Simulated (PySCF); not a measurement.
## Electronic structure of C$_{4}$H$_{9}$AlCl$_{2}$ (AlCl2(tBu)) in real space

Input file:

```
{"job": {"kind": "nmr", "xc": "PBE0", "basis": {"default": "pcSseg-1", "Al": "pcSseg-2"}}, "charge": 0, "multiplicity": 1}
Al     0.947290     1.655386    -0.036694
Cl     3.035386     1.820124     0.144779
Cl    -0.121922     3.451407    -0.264492
C     -0.006502    -0.061530     0.000881
C     -0.799047    -0.124509     1.313430
C      0.972780    -1.232232    -0.081185
C     -0.977410    -0.091399    -1.185272
H     -1.393738    -1.056557     1.353729
H     -0.142317    -0.125928     2.199707
H     -1.506310     0.714913     1.416464
H      1.687458    -1.238360     0.756946
H      1.560597    -1.218666    -1.013101
H      0.423417    -2.191918    -0.054347
H     -0.453057    -0.072529    -2.155016
H     -1.680926     0.756584    -1.168346
H     -1.580059    -1.018745    -1.161084
```

Run with:

```sh
OMP_NUM_THREADS=1 python probes_run.py task.json out
```

Geometry: PBE0-D3(BJ)/def2-SVP.

Computed with PySCF, PBE0/pcSseg-1 Al:pcSseg-2, SCF density, gas phase, non-relativistic.

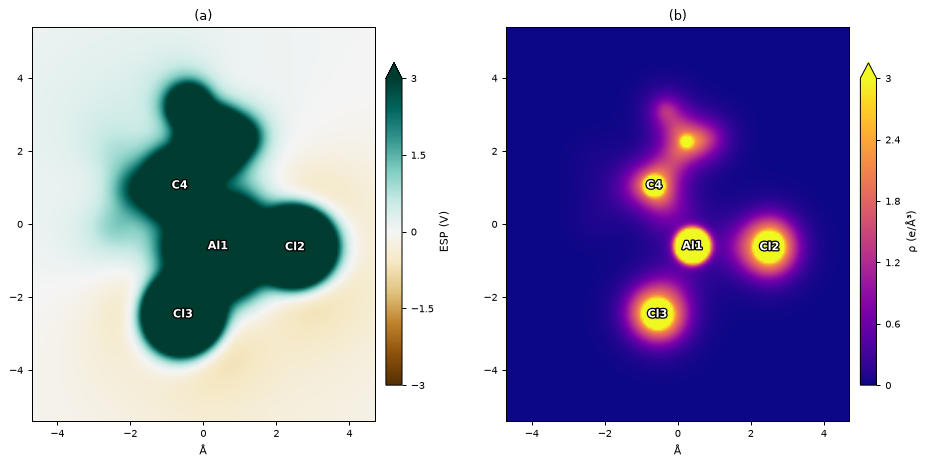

Figure 1. (a) electrostatic potential; (b) electron density on the plane of atoms Cl2, Al1 and C4.

Interpret the plot.

- The plane passes through Al, Cl and C nuclei.
- C–Al (1.96 Å): ρ at the midpoint is about 0.77 e/Å³.
- Al–Cl (2.10 Å): the density is about 0.77 e/Å³ at the midpoint.
- In this plane, outside the dense part of the molecule, the potential is most negative (−0.7 V) near Cl3.

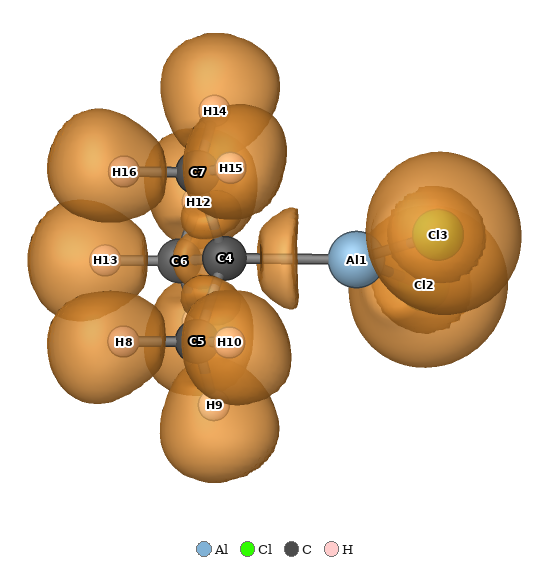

Figure 2. Isosurface of the ELF at 0.8 (orange), seen from one side. Core shells and regions of very low density are left out.

Identify the bonds, lone pairs and shells in this picture.

At this value the surface marks out one region between bonded Al–C atoms (shared pairs), three regions between bonded C–C atoms (shared pairs), nine regions around hydrogen nuclei and two regions on Cl in which the atom's valence shell and bonds are merged.


C–C (1.53 Å): the ELF peaks at about 0.95 between the atoms, as expected for a covalent bond. C–Al (1.96 Å): the ELF peaks at about 0.95 between the atoms; a polar covalent bond.

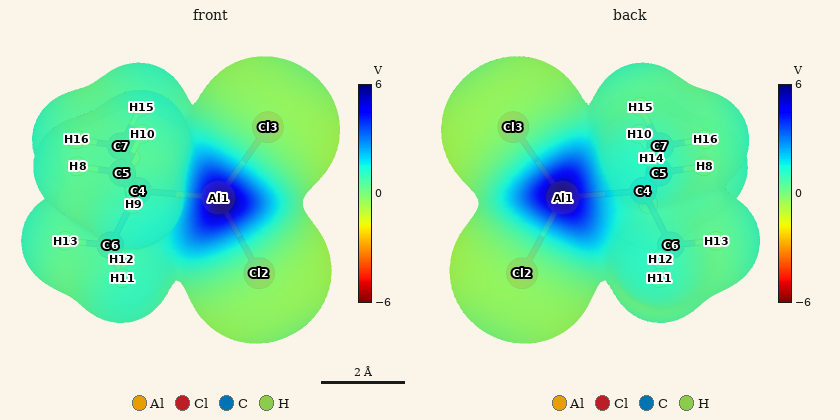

Figure 3. The electrostatic potential painted on the density surface at 0.004 e/bohr³, seen from the front and from behind; the colour scale runs from red (negative) to blue (positive).

Describe the electrostatic potential map.

The most negative region (about −0.6 V, or −14 kcal/mol for a unit charge) lies over Cl2 and Cl3, the most positive (about +5.4 V, or +125 kcal/mol for a unit charge) over Al1.

How polar is the molecule by this calculation?

Its dipole moment is 2.48 D.

Run time: the PBE0/pcSseg-1 Al:pcSseg-2 NMR shielding run behind this (16 atoms in its input) took 38 s (wall time) on one thread of Arm Neoverse V1, with a peak memory of 1 GiB. The host was shared, so the time is rough.
